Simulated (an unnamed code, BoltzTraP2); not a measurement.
**BaTlI3 (invented, perovskite type): band edges, effective masses and transport**

How do electrons and holes move in BaTlI3 (invented, perovskite type)? Find the band edges, their curvature and the transport coefficients against doping.

Method: DFT PBEsol, scalar-relativistic, plane waves, PAW, in the unnamed code.

## Step 1: The starting structure

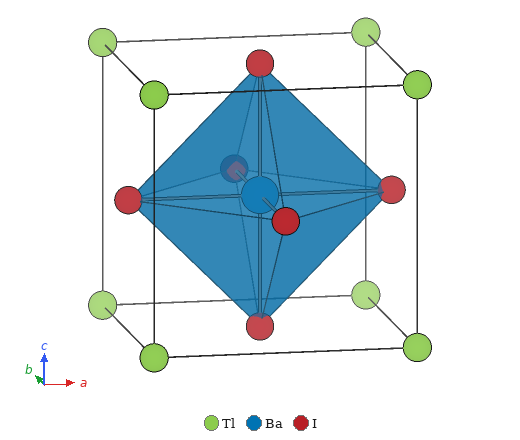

Start, viewed slightly off an axis; thallium green, barium blue, iodine red. Some periodic images of atoms are drawn too.

## Step 2: A first look on a coarse mesh

A coarse mesh with broad smearing shows cheaply whether there is a gap and how far the cell is from rest. The later settings follow from it.

input.yaml reads:

```yaml
crystal:
  lattice:
    - [7.1, 0.0, 0.0]
    - [0.0, 7.1, 0.0]
    - [0.0, 0.0, 7.1]
  atoms:
    - { symbol: Tl, position: [0.0, 0.0, 0.0] }
    - { symbol: Ba, position: [0.5, 0.5, 0.5] }
    - { symbol: I, position: [0.5, 0.5, 0.0] }
    - { symbol: I, position: [0.5, 0.0, 0.5] }
    - { symbol: I, position: [0.0, 0.5, 0.5] }
kpoints:
  mp_grid: { grid: [4, 4, 4] }
hamiltonian:
  xc: pbesol
scf:
  occupations: { method: gaussian, width: 0.1 }
output:
  forces: true
  stress: true
  eigenvalues: true
```

Launch:

```bash
$ dft run input.yaml --threads 4 --pin off --max-ram 9216MiB --backend cpu --events-out ev --progress --plain --runs-dir out
```

Numbers of over 12 decimals in the logs are rounded to 6 here.

What it wrote:

```text
Engine: dft, x86_64-unknown-linux-gnu
Pseudopotentials: kind: paw
Pseudopotential: Tl, paw, valence charge 13, recommended cutoff 420 eV (normal), Tl.paw
Pseudopotential: Ba, paw, valence charge 10, recommended cutoff 420 eV (normal), Ba.paw
Pseudopotential: I, paw, valence charge 17, recommended cutoff 420 eV (normal), I.paw
Functional definition: PBEsol
  exchange = pbesol_x
  correlation = pbesol_c
Crystal: 5 atoms, lattice volume = 357.911 Å³
Basis set: ecut = 420 eV, 6979 PW (Γ), exchange–correlation on 96×96×96 points (8 copies of the dense FFT grid, shifted against one another)
Bands: 45, of which v1, the nominal top of the filled ones, is band 37 counted from 1 (36 counted from 0)
Symmetry: 48 space group operations
Space group: Pm-3m (ITA 221), of the structure as read, at distance tolerance 7.1e-5 Å
k-points: 10 of 64
Non-local potential: Tl, projectors of the file, l = 0: 2, l = 1: 2, l = 2: 2, l = 3: 1
Non-local potential: Ba, projectors of the file, l = 0: 3, l = 1: 2, l = 2: 2, l = 3: 2
Non-local potential: I, projectors of the file, l = 0: 2, l = 1: 2, l = 2: 2, l = 3: 2
PAW form: soft (Blöchl's): semilocal exchange-correlation on the pseudo side does not see the compensation charge
PAW frozen core: Tl, regenerated for the run's functional, and the local potential with it (the file was generated under x = pbe(κ = 0.804, μ = 0.219515), c = pbe(β = 0.066725))
PAW frozen core: Ba, regenerated for the run's functional, and the local potential with it (the file was generated under x = pbe(κ = 0.804, μ = 0.219515), c = pbe(β = 0.066725))
PAW frozen core: I, regenerated for the run's functional, and the local potential with it (the file was generated under x = pbe(κ = 0.804, μ = 0.219515), c = pbe(β = 0.066725))
PAW one-centre angular grid: Tl, 590 points (default); XC on 64 Gauss nodes
PAW one-centre angular grid: Ba, 194 points (default); XC on 64 Gauss nodes
PAW one-centre angular grid: I, 590 points (default); XC on 64 Gauss nodes
Initial density: superposition of atomic densities (neutral atoms: chi_scale 0, normalization atom), corrected by the library's trained network
Initial wavefunctions: pseudopotential atomic-orbital guess
Functional: x = pbesol(κ = 0.804, μ = 0.123457), c = pbesol(β = 0.046)
SCF iter   1: F=—  HF=-39459.938511 eV  |F-HF|=—  |Δ(HF+E_count)|=         —  Δρ=2.55e-3  dr2=1.06e-1  ethr=1.77e-3  ⟨swp⟩=13.0  Hψ=2285  notcnv=0
preconditioner: auto → Resta (q_TF=auto, 2.098 Å⁻¹)  ε∞=2.5  [insulator: Δε(μ)=2.660 eV  Ē_g=10.487 eV  σ=0.100 eV  W_gap=1.00  n_scr=56 (ndim 8)  ℏωp=12.7 eV  f_vac=0.307  D(μ)=0.00/eV (n_scr^D=0)  ε∞_Penn≈2.5]
SCF iter   2: F=—  HF=-39459.903521 eV  |F-HF|=—  |Δ(HF+E_count)|=   3.50e-2  Δρ=1.33e-3  dr2=3.76e-2  ethr=1.43e-4  ⟨swp⟩=2.7  Hψ=681  notcnv=0  defer=2
SCF iter   3: F=—  HF=-39459.888449 eV  |F-HF|=—  |Δ(HF+E_count)|=   1.51e-2  Δρ=3.81e-4  dr2=1.51e-3  ethr=5.08e-5  ⟨swp⟩=3.0  Hψ=666  notcnv=0
automatic band count: iteration 3 solves 44 bands in place of 45: the levels show a gap, and the empty bands left out lie too high to hold charge; the band table lists the bands solved (type scf.n_extra_bands for more)
SCF iter   4: F=—  HF=-39459.888805 eV  |F-HF|=—  |Δ(HF+E_count)|=   3.56e-4  Δρ=1.53e-4  dr2=1.39e-4  ethr=2.04e-6  ⟨swp⟩=2.0  Hψ=887  notcnv=0  defer=6
SCF iter   5: F=—  HF=-39459.888875 eV  |F-HF|=—  |Δ(HF+E_count)|=   7.03e-5  Δρ=4.48e-5  dr2=1.24e-5  ethr=1.88e-7  ⟨swp⟩=2.0  Hψ=792  notcnv=0  defer=6
SCF iter   6: F=—  HF=-39459.889010 eV  |F-HF|=—  |Δ(HF+E_count)|=   1.35e-4  Δρ=1.20e-5  dr2=8.24e-7  ethr=1.68e-8  ⟨swp⟩=2.0  Hψ=602  notcnv=0  defer=6
SCF iter   7: F=-39459.889013 eV  HF=-39459.889012 eV  |F-HF|=2.20e-7  |Δ(HF+E_count)|=   2.29e-6  Δρ=2.98e-6  dr2=4.88e-8  ethr=1.35e-10  ⟨swp⟩=12.3  Hψ=2294  notcnv=0
SCF 1 converged in 7 iterations: F = -39459.889013 eV  dr2 = 4.88e-8
  greatest PAW one-centre occupation: 0.999 electrons in one spin orbital (limit 2), on the I atom at site 4 (counted from 0), in its partial waves of l = 2
SCF converged after 7 iterations
Free energy (F): -39459.889013 eV
Harris-Foulkes:  -39459.889012 eV  (|F-HF|=2.20e-7)
Internal energy: -39459.889013 eV  (E = F + TS)
E sigma→0 (E₀):  -39459.889013 eV
Fermi energy:    1.865653 eV
--- Per-component energies (eV) ---
  E_band       = -1557.737249
  E_kinetic    = 1059.908192
  E_local      = -9702.768477  (includes V_loc(G=0)·N_el)
  E_nonlocal   = 112.960486
  E_hartree    = 4594.572764
  E_xc         = -772.303453
  E_vxc        = -655.934861  (∫ρ·V_xc dr)
  E_paw        = -29366.959737  (= ΣΔE_a)
  E_vpaw       = -1561.047559  (= ΣTr[D̂ρ^β])
  E_aug_tail   = 0.000059  (compensation charges beyond the density's cutoff)
  E_ewald      = -5386.724971
  E_core_change = 1.426124  (= ΣΔE_core)
  E_smearing   = -0.000000  (= −TS)
  E_closure    = 0.000000  (closes the sum)
  Σ components = -39459.889013   (vs F -39459.889013, Δ=0.00e0)
--- Forces (eV/Å), atoms counted from 1 ---
  atom   1  Tl    -0.00000000     0.00000000    -0.00000000
  atom   2  Ba     0.00000000    -0.00000000     0.00000000
  atom   3  I      0.00000000     0.00000000     0.00000000
  atom   4  I      0.00000000    -0.00000000     0.00000000
  atom   5  I      0.00000000     0.00000000     0.00000000
  max |Σ_I F_I| component: 7.22e-29 eV/Å
--- Stress (GPa, compression-positive) ---
       -1.781950       0.000000       0.000000
       -0.000000      -1.781950       0.000000
        0.000000       0.000000      -1.781950
  P = ⅓ Tr σ = -1.7819 GPa (-17.819 kbar)
--- Band table (eV; the first three rows and the last of 10) ---
  k-point 0: bands = [... 33 lower, 0.4490, 0.4939, 0.4939, 0.4939, 3.5138, 3.5138, 3.5138, 4.7320, ... 3 higher]
  k-point 1: bands = [... 33 lower, 0.3678, 0.4265, 0.4867, 0.4867, 3.2118, 3.4404, 3.4404, 4.7569, ... 3 higher]
  k-point 2: bands = [... 33 lower, 0.2623, 0.4046, 0.4938, 0.4938, 2.9910, 3.3737, 3.3737, 4.7829, ... 3 higher]
  k-point 9: bands = [... 33 lower, -0.2012, 0.7352, 0.7352, 0.7352, 3.4854, 3.4854, 3.4854, 6.1118, ... 3 higher]
```

The job ended after 1.2 s (4 threads of AMD EPYC 9R45, shared host; peak memory 0.84 GiB).

This step gave:

| Quantity | Value |
| --- | --- |
| free energy | -39459.8890 eV |
| pressure | -1.782 GPa |
| energy per atom | -7891.9778 eV |
| volume per atom | 71.58 Å³ |
| VBM k | -0.5, -0.5, -0.5 |
| CBM k | 0, 0, -0.5 |
| gap on the ground-state mesh | 2.256 eV |
| direct gap on the ground-state mesh | 2.492 eV |

The cell starts stretched (-1.8 GPa), and the mesh shows a gap of 2.26 eV.

## Step 3: Relaxation

Gaps and masses hang on the geometry, which is therefore relaxed at this level first.

Edit input.yaml of step 2 so:

```diff
@@ -16,3 +16,3 @@
 scf:
-  occupations: { method: gaussian, width: 0.1 }
+  occupations: { method: gaussian, width: 0.02 }
 output:
@@ -21 +21,6 @@
   eigenvalues: true
+relax:
+  adjacent_minimum: "off"
+  f_tol: 0.005
+  max_steps: 80
+  cell: { stress_tol: 0.05 }
```

What it wrote:

```text
[...]
Crystal: 5 atoms, lattice volume = 357.911 Å³
Basis set: ecut = 420 eV, 6979 PW (Γ), exchange–correlation on 96×96×96 points (8 copies of the dense FFT grid, shifted against one another)
Bands: 45, of which v1, the nominal top of the filled ones, is band 37 counted from 1 (36 counted from 0)
Symmetry: 48 space group operations
[...]
k-points: 10 of 64
[...]
SCF iter   1: F=—  HF=-39459.939114 eV  |F-HF|=—  |Δ(HF+E_count)|=         —  Δρ=2.53e-3  dr2=1.06e-1  ethr=1.77e-3  ⟨swp⟩=12.5  Hψ=2220  notcnv=0
[...]
SCF iter   7: F=-39459.889013 eV  HF=-39459.889012 eV  |F-HF|=2.21e-7  |Δ(HF+E_count)|=   3.08e-6  Δρ=2.52e-6  dr2=4.42e-8  ethr=1.35e-10  ⟨swp⟩=13.4  Hψ=2462  notcnv=0
SCF 1 converged in 7 iterations: F = -39459.889013 eV  dr2 = 4.42e-8
[...]
relax step   1: F+E_penalty+E_count = -39459.88901258 eV  Δ(F+E_penalty+E_count) = +0.000e0 eV  max|allowed force component| = 5.109e-29 eV/Å  Δτ_max = 0.0000 Å  P = -1.782 GPa  Ω = 357.911 Å³  (7 SCF iters, dr2 threshold 1.00e-7 eV, accepted)
Crystal: 5 atoms, lattice volume = 337.711 Å³
Basis set: ecut = 420 eV, 6619 PW (Γ), exchange–correlation on 96×96×96 points (8 copies of the dense FFT grid, shifted against one another)
[...]
iter 1 solved again at ethr=5.14e-5 eV; its pass at ethr=3.10e-3 eV (dr2=3.80e-2 eV) is discarded
[...]
SCF iter   6: F=-39460.100902 eV  HF=-39460.100901 eV  |F-HF|=6.14e-7  |Δ(HF+E_count)|=   7.74e-6  Δρ=5.88e-6  dr2=2.46e-7  ethr=6.76e-10  ⟨swp⟩=9.3  Hψ=2402  notcnv=0
SCF 2 converged in 6 iterations: F = -39460.100902 eV  dr2 = 2.46e-7
[...]
relax step   2: F+E_penalty+E_count = -39460.10090158 eV  Δ(F+E_penalty+E_count) = -2.119e-1 eV  max|allowed force component| = 1.137e-28 eV/Å  Δτ_max = 0.0000 Å  P = -1.539 GPa  Ω = 337.711 Å³  energy of the carried Pulay correction = +1.313e-3 eV  (6 SCF iters, dr2 threshold 5.00e-7 eV, accepted)
Crystal: 5 atoms, lattice volume = 289.816 Å³
Basis set: ecut = 420 eV, 5695 PW (Γ), exchange–correlation on 96×96×96 points (8 copies of the dense FFT grid, shifted against one another)
[...]
SCF iter   7: F=-39460.408585 eV  HF=-39460.408584 eV  |F-HF|=2.40e-7  |Δ(HF+E_count)|=   3.00e-6  Δρ=4.63e-6  dr2=1.05e-7  ethr=6.76e-10  ⟨swp⟩=13.7  Hψ=2460  notcnv=0
SCF 3 converged in 7 iterations: F = -39460.408585 eV  dr2 = 1.05e-7
[...]
relax step   3: F+E_penalty+E_count = -39460.40858473 eV  Δ(F+E_penalty+E_count) = -3.077e-1 eV  max|allowed force component| = 7.421e-29 eV/Å  Δτ_max = 0.0000 Å  P = -0.288 GPa  Ω = 289.816 Å³  energy of the carried Pulay correction = +5.022e-3 eV  (7 SCF iters, dr2 threshold 5.00e-7 eV, accepted)
[...]
relax step   4: F+E_penalty+E_count = -39460.41442060 eV  Δ(F+E_penalty+E_count) = -5.836e-3 eV  max|allowed force component| = 2.123e-29 eV/Å  Δτ_max = 0.0000 Å  P = +0.127 GPa  Ω = 280.650 Å³  energy of the carried Pulay correction = +5.851e-3 eV  (6 SCF iters, dr2 threshold 2.08e-7 eV, accepted)
[...]
relax step   5: F+E_penalty+E_count = -39460.41519013 eV  Δ(F+E_penalty+E_count) = -7.695e-4 eV  max|allowed force component| = 1.258e-28 eV/Å  Δτ_max = 0.0000 Å  P = -0.006 GPa  Ω = 283.383 Å³  energy of the carried Pulay correction = +5.599e-3 eV  (6 SCF iters, dr2 threshold 4.00e-8 eV, accepted)
Basis set: ecut = 420 eV, 5497 PW (Γ), exchange–correlation on 90×90×90 points (8 copies of the dense FFT grid, shifted against one another)
[...]
SCF iter   5: F=-39460.411254 eV  HF=-39460.411254 eV  |F-HF|=8.00e-11  |Δ(HF+E_count)|=  5.82e-10  Δρ=1.04e-7  dr2=2.68e-11  ethr=1.00e-12  ⟨swp⟩=7.5  Hψ=2263  notcnv=0
SCF 6 converged in 5 iterations: F = -39460.411254 eV  dr2 = 2.68e-11
relax step   6: F+E_penalty+E_count = -39460.41125404 eV  Δ(F+E_penalty+E_count) = +3.936e-3 eV  max|allowed force component| = 1.107e-28 eV/Å  Δτ_max = 0.0000 Å  P = -0.017 GPa  Ω = 283.383 Å³  stress off target by 1.69e-2 GPa  SCF on the basis re-selected at this cell (its energy is not comparable with the rows above)  (5 SCF iters)
basis re-selected at this cell: Δ(F+E_penalty+E_count) = +3.936e-3 eV, ΔP = -0.011 GPa vs the last step (what re-selecting the basis moved, of the pressure what is left beyond the Pulay correction that the steps carried, after the strain that the cell walked since its last selection, with what the two solves' SCF thresholds leave and, on support functions, any second-order correction that the steps lacked; it is no measure of the basis error at this ecutwfc). The dense FFT grid was sized anew with the basis: this SCF ran on 45×45×45 points, the steps before it on 48×48×48, so part of this shift can come from that change (see relax.cell in the input reference). [rest of the remark cut]
SCF converged after 5 iterations
Free energy (F): -39460.411254 eV
[...]
Internal energy: -39460.411254 eV  (E = F + TS)
E sigma→0 (E₀):  -39460.411254 eV
Fermi energy:    3.485596 eV
[...]
--- Stress (GPa, compression-positive) ---
       -0.016947       0.000000      -0.000000
        0.000000      -0.016947       0.000000
       -0.000000       0.000000      -0.016947
  P = ⅓ Tr σ = -0.0169 GPa (-0.169 kbar)
--- Band table (eV; the first three rows and the last of 10) ---
  k-point 0: bands = [... 33 lower, 1.8146, 2.0785, 2.0785, 2.0785, 5.5968, 5.5968, 5.5968, 6.2370, ... 4 higher]
  k-point 1: bands = [... 33 lower, 1.7076, 1.7713, 2.0417, 2.0417, 5.0611, 5.4430, 5.4430, 6.2759, ... 4 higher]
  k-point 2: bands = [... 33 lower, 1.5992, 1.7295, 2.0318, 2.0318, 4.6970, 5.3167, 5.3167, 6.3174, ... 4 higher]
  k-point 9: bands = [... 33 lower, 0.8806, 2.2742, 2.2742, 2.2742, 5.5534, 5.5534, 5.5534, 8.0572, ... 4 higher]
--- Relaxed structure (5 steps of the walk, 5 accepted, 1 SCFs on fresh bases) ---
  F+E_penalty+E_count = -39460.41125404 eV   max|allowed force component| = 1.107e-28 eV/Å   (the final SCF, on the basis selected at the relaxed cell)
  cell:  # Å, volume = 283.3828 Å³
    - [6.568373, 0, 0]
    - [0, 6.568373, 0]
    - [0, 0, 6.568373]
  atoms:
    - { symbol: Tl, position: [0, 0, 0] }
    - { symbol: Ba, position: [0.500000, 0.500000, 0.500000] }
    - { symbol: I, position: [0.500000, 0.500000, 0] }
    - { symbol: I, position: [0.500000, 0, 0.500000] }
    - { symbol: I, position: [0, 0.500000, 0.500000] }
```

The job ended after 7 s (4 threads; peak memory 0.88 GiB).

Relaxation path:

| step | energy less that of the first step (eV) | largest force component (eV/Å) | pressure (GPa) | volume (Å³) |
| --- | --- | --- | --- | --- |
| 1 | 0.0000 | 0.0000 | -1.78 | 357.91 |
| 2 | -0.2119 | 0.0000 | -1.54 | 337.71 |
| 3 | -0.5196 | 0.0000 | -0.29 | 289.82 |
| 4 | -0.5254 | 0.0000 | 0.13 | 280.65 |
| 5 | -0.5262 | 0.0000 | -0.01 | 283.38 |
| 6* | -0.5222 | 0.0000 | -0.02 | 283.38 |

Relaxation steps marked * repeat the geometry before them on a plane-wave basis chosen anew for their cell, so energy and pressure can jump there.

The run keeps the 48 symmetry operations that it works with, so distortions that break them were not tested.

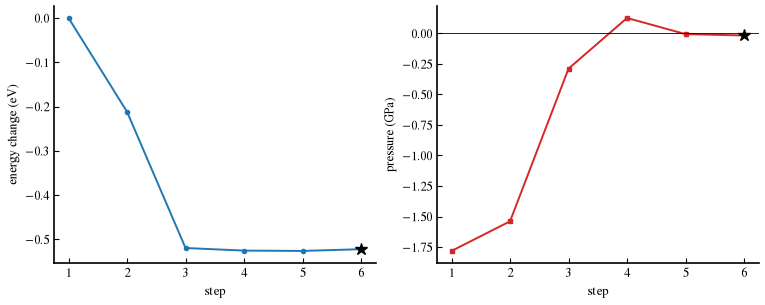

Energy and pressure along the relaxation. Stars mark steps on a basis chosen anew.

| conventional cell, symmetrised | before | after | change |
| --- | --- | --- | --- |
| a (Å) | 7.100 | 6.568 | -7.5 % |
| b (Å) | 7.100 | 6.568 | -7.5 % |
| c (Å) | 7.100 | 6.568 | -7.5 % |
| volume (Å³/atom) | 71.58 | 56.68 | -20.8 % |

Final coordinates:

```xyz
5
Lattice="6.5684 0.0000 0.0000 0.0000 6.5684 0.0000 0.0000 0.0000 6.5684" Properties=species:S:1:pos:R:3 pbc="T T T"
Tl    0.0000    0.0000    0.0000
Ba    3.2842    3.2842    3.2842
I     3.2842    3.2842    0.0000
I     3.2842    0.0000    3.2842
I     0.0000    3.2842    3.2842
```

This step gave:

* free energy: -39460.4113 eV
* pressure: -0.01695 GPa
* energy per atom: -7892.0823 eV
* volume per atom: 56.68 Å³
* gap on the ground-state mesh: 2.423 eV
* direct gap on the ground-state mesh: 2.665 eV

The relaxation ends with a pressure of -0.02 GPa.

## Step 4: Relaxation

This relaxation starts from the cell in which the run before ended, with a plane-wave basis chosen for that cell.

Edit input.yaml of step 3 so:

```diff
@@ -2,5 +2,5 @@
   lattice:
-    - [7.1, 0.0, 0.0]
-    - [0.0, 7.1, 0.0]
-    - [0.0, 0.0, 7.1]
+    - [6.5683734444, 0.0, 0.0]
+    - [0.0, 6.5683734444, 0.0]
+    - [0.0, 0.0, 6.5683734444]
   atoms:
```

What it wrote:

```text
[...]
Crystal: 5 atoms, lattice volume = 283.383 Å³
Basis set: ecut = 420 eV, 5497 PW (Γ), exchange–correlation on 90×90×90 points (8 copies of the dense FFT grid, shifted against one another)
Bands: 45, of which v1, the nominal top of the filled ones, is band 37 counted from 1 (36 counted from 0)
Symmetry: 48 space group operations
[...]
k-points: 10 of 64
[...]
cell:  # Å, volume = 283.3828 Å³
    - [6.5683734444, 0.0, 0.0]
    - [0.0, 6.5683734444, 0.0]
    - [0.0, 0.0, 6.5683734444]
  atoms:
    - { symbol: Tl, position: [0.0, 0.0, 0.0] }
    - { symbol: Ba, position: [0.500000, 0.500000, 0.500000] }
    - { symbol: I, position: [0.500000, 0.500000, 0.0] }
    - { symbol: I, position: [0.500000, 0.0, 0.500000] }
    - { symbol: I, position: [0.0, 0.500000, 0.500000] }
[key lines of the parts left out:]
SCF converged after 5 iterations
Free energy (F): -39460.411254 eV
Fermi energy:    3.485595 eV
P = ⅓ Tr σ = -0.0169 GPa (-0.169 kbar)
```

It took 2.1 s on 4 threads; peak memory 0.79 GiB; 7.5 s of CPU time.

Little changed from the start: no atom moved by 0.005 Å and no cell edge by 0.1 %.

## Step 5: Tighter thresholds

The runs that follow take small differences, which need a base closer to rest than an ordinary relaxation gives.

Edit input.yaml of step 4 so:

```diff
@@ -16,3 +16,3 @@
 scf:
-  occupations: { method: gaussian, width: 0.02 }
+  occupations: { method: fixed }
 output:
@@ -23,4 +23,4 @@
   adjacent_minimum: "off"
-  f_tol: 0.005
-  max_steps: 80
-  cell: { stress_tol: 0.05 }
+  f_tol: 0.001
+  max_steps: 60
+  cell: { stress_tol: 0.01 }
```

What it wrote:

```text
[...]
Crystal: 5 atoms, lattice volume = 283.383 Å³
Basis set: ecut = 420 eV, 5497 PW (Γ), exchange–correlation on 90×90×90 points (8 copies of the dense FFT grid, shifted against one another)
Bands: 45, of which v1, the nominal top of the filled ones, is band 37 counted from 1 (36 counted from 0)
Symmetry: 48 space group operations
[...]
k-points: 10 of 64
[...]
--- Relaxed structure (3 steps of the walk, 3 accepted, 1 SCFs on fresh bases) ---
[...]
cell:  # Å, volume = 283.0204 Å³
    - [6.565572, 0, 0]
    - [0, 6.565572, 0]
    - [0, 0, 6.565572]
  atoms:
    - { symbol: Tl, position: [0, 0, 0] }
    - { symbol: Ba, position: [0.500000, 0.500000, 0.500000] }
    - { symbol: I, position: [0.500000, 0.500000, 0] }
    - { symbol: I, position: [0.500000, 0, 0.500000] }
    - { symbol: I, position: [0, 0.500000, 0.500000] }
[key lines of the parts left out:]
SCF converged after 6 iterations
Free energy (F): -39460.411279 eV
Fermi energy:    2.283947 eV
P = ⅓ Tr σ = 0.0000 GPa (0.000 kbar)
```

The job ended after 3.9 s (4 threads; peak memory 0.79 GiB; 14 s of CPU time).

Little changed from the start: no atom moved by 0.005 Å and no cell edge by 0.1 %.

This step gave:

| Property | Result |
| --- | --- |
| pressure | 4.09e-5 GPa |
| volume per atom | 56.60 Å³ |

(Continued in part 2 of 3.)

[Launcher and loader lines and one remark on files are left out of these logs.]

[Logs are printed without paths, hosts, clocks, repeated set-up lines and the standing remarks that a program may print on its own settings, such as how far it seeks lower states.]

[Hosts, paths, dates, database ids (printed as entryN), source tags and the programs' standing remarks are cut or masked in the printed files.]
